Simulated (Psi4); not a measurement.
# BLYP/def2-SVP (core potential) run of WCl6 (SMILES Cl[W](Cl)(Cl)(Cl)(Cl)Cl)

Aim: the vertical ionisation energy of WCl6 at BLYP/def2-SVP (core potential), from 2 runs. Input form: a QCSchema input.

Program for the calculation: Psi4 1.11.

3 further runs of the same task are left out: 3 that didn't finish.

### 1 Starting point

WCl6 has 7 atoms, charge 0, and is taken as a singlet. As SMILES, `Cl[W](Cl)(Cl)(Cl)(Cl)Cl`. Geometry: relaxed at PBE0-D4/def2-TZVP.

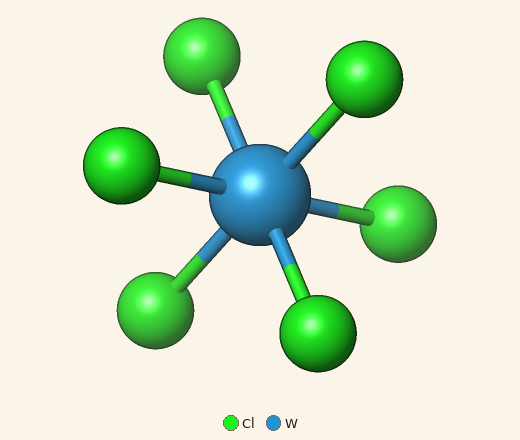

The structure, seen from a chosen angle (chlorine green, tungsten blue).

### 2 A single-point energy at BLYP/def2-SVP (core potential)

input.json

```json
{
 "schema_name": "qcschema_input",
 "schema_version": 1,
 "molecule": {
  "schema_name": "qcschema_molecule",
  "schema_version": 2,
  "symbols": ["Cl", "W", "Cl", "Cl", "Cl", "Cl", "Cl"],
  "geometry": [-2.48402609, -2.77778402, 2.19019258, 0.0, 0.0, 0.0, 2.1030951, 0.99210622, 3.64363763, -2.10315179, -0.99210622, -3.64359984, 2.48406389, 2.77774623, -2.19023037, -2.8441701, 3.15965987, 0.78142065, 2.84420789, -3.15962208, -0.78143955],
  "molecular_charge": 0,
  "molecular_multiplicity": 1,
  "fix_symmetry": "c1",
  "fix_com": true,
  "fix_orientation": true
 },
 "driver": "energy",
 "model": {
  "method": "blyp",
  "basis": "def2-SVP"
 },
 "keywords": {
  "puream": true,
  "e_convergence": 1e-09,
  "d_convergence": 1e-08,
  "scf_type": "pk",
  "dft_radial_points": 99,
  "dft_spherical_points": 590
 }
}
```

The run is started by

```
$ psi4 --qcschema input.json -n 1 --memory 2200MB
```

stdout:

```text
[...]
    !!!  WARNING: ECP capability is in beta. Please check occupations closely.  !!!
[...]
  Running in c1 symmetry.
[...]
  Nuclear repulsion =  997.990865284864071
[...]
  Multiplicity = 1
[...]
  Nalpha       = 58
  Nbeta        = 58
[...]
    Number of basis functions: 140
[...]
   @RKS iter   1: -2826.96639027513902    4.10732e-01   7.69432e-03 DIIS/ADIIS
[...]
   @RKS iter  13: -2827.63049081850340   -7.73070e-12   2.75594e-09 DIIS
[...]
    Orbital Energies [Eh]
    ---------------------
    Doubly Occupied:
       1A   -100.731813     2A   -100.731800     3A   -100.731798
       4A   -100.731723     5A   -100.731721     6A   -100.731720
       7A     -9.199363     8A     -9.199357     9A     -9.199355
      10A     -9.199312    11A     -9.199311    12A     -9.199309
      13A     -7.033129    14A     -7.033126    15A     -7.033100
      16A     -7.033097    17A     -7.033097    18A     -7.033074
      19A     -7.029654    20A     -7.029653    21A     -7.029652
      22A     -7.029651    23A     -7.029649    24A     -7.029647
      25A     -7.029647    26A     -7.029646    27A     -7.029644
      28A     -7.029629    29A     -7.029628    30A     -7.029626
      31A     -3.000350    32A     -1.681296    33A     -1.681296
      34A     -1.681295    35A     -0.787196    36A     -0.760697
[...]
  @RKS Final Energy: -2827.63049081850340
   => Energetics <=
    Nuclear Repulsion Energy =            997.9908652848640713
    One-Electron Energy =               -5915.6358461428280862
    Two-Electron Energy =                2267.0811329646708145
    DFT Exchange-Correlation Energy =    -177.0666429252104592
    Empirical Dispersion Energy =           0.0000000000000000
    VV10 Nonlocal Energy =                  0.0000000000000000
    Total Energy =                      -2827.6304908185034037
[...]
 Multipole Moments:
 ------------------------------------------------------------------------------------
     Multipole            Electronic (a.u.)      Nuclear  (a.u.)        Total (a.u.)
 ------------------------------------------------------------------------------------
 L = 1.  Multiply by 2.5417464519 to convert [e a0] to [Debye]
 Dipole X            :         -0.0003367            0.0003213           -0.0000154
 Dipole Y            :         -0.0000107            0.0000000           -0.0000107
 Dipole Z            :          0.0003299           -0.0003213            0.0000086
 Magnitude           :                                                    0.0000207
[...]
```

The result, in JSON:

```text
{
 "driver": "energy",
 "model": {
  "method": "blyp",
  "basis": "def2-SVP"
 },
 "success": true,
 "return_result": -2827.6304908185034,
 "properties": {
  "calcinfo_nbasis": 140,
  "calcinfo_nmo": 140,
  "calcinfo_nalpha": 58,
  "calcinfo_nbeta": 58,
  "calcinfo_natom": 7,
  "nuclear_repulsion_energy": 997.9908652848641,
  "return_energy": -2827.6304908185034,
  "scf_one_electron_energy": -5915.635846142828,
  "scf_two_electron_energy": 2267.081132964671,
  "scf_xc_energy": -177.06664292521046,
  "scf_dipole_moment": [-1.5446991056933257e-05, -1.0721779249767138e-05, 8.634826673237228e-06],
  "scf_total_energy": -2827.6304908185034,
  "scf_iterations": 13
 }
}
```

Run time: 34 s. Hardware: 1 thread of Intel Xeon Platinum 8259CL at 2.50GHz (Skylake/Cascade Lake), shared host; peak memory 1.1 GiB.

### 3 The doublet cation: energy and forces at UBLYP/def2-SVP (core potential)

job.json

```json
{
  "schema_name": "qcschema_input",
  "schema_version": 1,
  "molecule": {
    "schema_name": "qcschema_molecule",
    "schema_version": 2,
    "symbols": ["Cl", "W", "Cl", "Cl", "Cl", "Cl", "Cl"],
    "geometry": [-2.48402609, -2.77778402, 2.19019258, 0.0, 0.0, 0.0, 2.1030951, 0.99210622, 3.64363763, -2.10315179, -0.99210622, -3.64359984, 2.48406389, 2.77774623, -2.19023037, -2.8441701, 3.15965987, 0.78142065, 2.84420789, -3.15962208, -0.78143955],
    "molecular_charge": 1,
    "molecular_multiplicity": 2,
    "fix_symmetry": "c1"
  },
  "driver": "gradient",
  "model": {
    "method": "blyp",
    "basis": "def2-SVP"
  },
  "keywords": {
    "reference": "uks",
    "puream": true,
    "e_convergence": 1e-09,
    "d_convergence": 1e-08,
    "scf_type": "pk",
    "dft_radial_points": 99,
    "dft_spherical_points": 590,
    "maxiter": 100,
    "scf_properties": ["MULLIKEN_CHARGES", "QUADRUPOLE", "DIPOLE"]
  }
}
```

The run is started by

```
$ psi4 --qcschema job.json -n 1 --memory 2200MB
```

stdout, shortened:

```text
[...]
    !!!  WARNING: ECP capability is in beta. Please check occupations closely.  !!!
[...]
  Running in c1 symmetry.
[...]
  Nuclear repulsion =  997.990865284863958
[...]
  Multiplicity = 2
[...]
  Nalpha       = 58
  Nbeta        = 57
[...]
    Number of basis functions: 140
[...]
   @UKS iter   1: -2826.61370900382008    7.96037e-01   7.46554e-03 DIIS/ADIIS
[...]
   @UKS iter  53: -2827.26102212143815   -5.00222e-12   4.85252e-09 DIIS
[...]
   @S^2 Observed:                7.547829545E-01
[...]
  @UKS Final Energy: -2827.26102212143815
   => Energetics <=
    Nuclear Repulsion Energy =            997.9908652848639576
    One-Electron Energy =               -5893.0453791784111672
    Two-Electron Energy =                2244.4813731650638147
    DFT Exchange-Correlation Energy =    -176.6878813929550631
    Empirical Dispersion Energy =           0.0000000000000000
    VV10 Nonlocal Energy =                  0.0000000000000000
    Total Energy =                      -2827.2610221214381454
[...]
 Multipole Moments:
[...]
  Mulliken Charges: (a.u.)
   Center  Symbol    Alpha    Beta     Spin     Total
       1    CL     8.56089  8.37581  0.18508  0.06330
       2     W     6.63470  6.74505 -0.11035  0.62025
       3    CL     8.56088  8.37581  0.18507  0.06330
       4    CL     8.56088  8.37581  0.18507  0.06330
       5    CL     8.56090  8.37580  0.18509  0.06330
       6    CL     8.56087  8.37586  0.18502  0.06327
       7    CL     8.56088  8.37586  0.18502  0.06327
   Total alpha = 58.00000, Total beta = 57.00000, Total charge =  1.00000
[...]
  -Total Gradient:
     Atom            X                  Y                   Z
    ------   -----------------  -----------------  -----------------
       1        0.012260618914     0.013612722622    -0.010894796427
       2       -0.000000851589    -0.000000932272     0.000000070060
       3       -0.010369671716    -0.004794864186    -0.017998936250
       4        0.010369893319     0.004794751692     0.017999912474
       5       -0.012259393671    -0.013611531627     0.010893790501
       6        0.014094527793    -0.015514315024    -0.003826609582
       7       -0.014095108735     0.015514184659     0.003826574138
[...]
```

The result, in JSON:

```text
{
 "driver": "gradient",
 "model": {
  "method": "blyp",
  "basis": "def2-SVP"
 },
 "success": true,
 "return_result": [0.012260618913825419, 0.013612722621536844, -0.010894796426660733, -8.515888946923552e-07, -9.322719963456348e-07, 7.005990809298316e-08, -0.010369671716159837, -0.004794864186161499, -0.017998936249994546, 0.01036989331894142, 0.004794751691905186, 0.01799991247372318, -0.012259393670862886, -0.013611531627483797, 0.010893790501202455, 0.014094527792637701, -0.015514315024437009, -0.00382660958169595, -0.014095108735263234, 0.015514184658866698, 0.0038265741378808033],
 "properties": {
  "calcinfo_nbasis": 140,
  "calcinfo_nmo": 140,
  "calcinfo_nalpha": 58,
  "calcinfo_nbeta": 57,
  "calcinfo_natom": 7,
  "nuclear_repulsion_energy": 997.990865284864,
  "return_energy": -2827.261022121438,
  "return_gradient": [0.012260618913825419, 0.013612722621536844, -0.010894796426660733, -8.515888946923552e-07, -9.322719963456348e-07, 7.005990809298316e-08, -0.010369671716159837, -0.004794864186161499, -0.017998936249994546, 0.01036989331894142, 0.004794751691905186, 0.01799991247372318, -0.012259393670862886, -0.013611531627483797, 0.010893790501202455, 0.014094527792637701, -0.015514315024437009, -0.00382660958169595, -0.014095108735263234, 0.015514184658866698, 0.0038265741378808033],
  "scf_one_electron_energy": -5893.045379178411,
  "scf_two_electron_energy": 2244.481373165064,
  "scf_xc_energy": -176.68788139295506,
  "scf_dipole_moment": [-4.5092791971512725e-06, -4.5516685842628135e-06, 1.7390657514049224e-06],
  "scf_total_energy": -2827.261022121438,
  "scf_total_gradient": [0.012260618913825419, 0.013612722621536844, -0.010894796426660733, -8.515888946923552e-07, -9.322719963456348e-07, 7.005990809298316e-08, -0.010369671716159837, -0.004794864186161499, -0.017998936249994546, 0.01036989331894142, 0.004794751691905186, 0.01799991247372318, -0.012259393670862886, -0.013611531627483797, 0.010893790501202455, 0.014094527792637701, -0.015514315024437009, -0.00382660958169595, -0.014095108735263234, 0.015514184658866698, 0.0038265741378808033],
  "scf_iterations": 53
 }
}
```

Run time: 3.1 min. Hardware: 1 thread of Intel Xeon Platinum 8259CL at 2.50GHz (Skylake/Cascade Lake), shared host; peak memory 1.1 GiB.

### 4 Outcome

Level: BLYP/def2-SVP (core potential).

| quantity | value |
| --- | --- |
| singlet WCl6: total energy | -2827.63049 Eh |
| singlet WCl6: dipole moment | 0.00 D |
| singlet WCl6: HOMO energy | -7.54 eV |
| singlet WCl6: LUMO energy | -5.36 eV |
| singlet WCl6: HOMO–LUMO gap | 2.18 eV |
| doublet cation: total energy | -2827.26102 Eh |
| doublet cation: HOMO energy (highest over α and β) | -12.58 eV |
| doublet cation: LUMO energy (lowest over α and β) | -12.57 eV |
| doublet cation: ⟨S²⟩ | 0.755 |
| doublet cation: largest force on an atom | 1.096 eV/Å |
| vertical ionisation energy (to the doublet cation) | 10.054 eV |

In words: The vertical ionisation energy comes to 10.05 eV (970 kJ/mol). The negative HOMO energy of the first species, 7.54 eV, lies 2.51 eV below that difference.
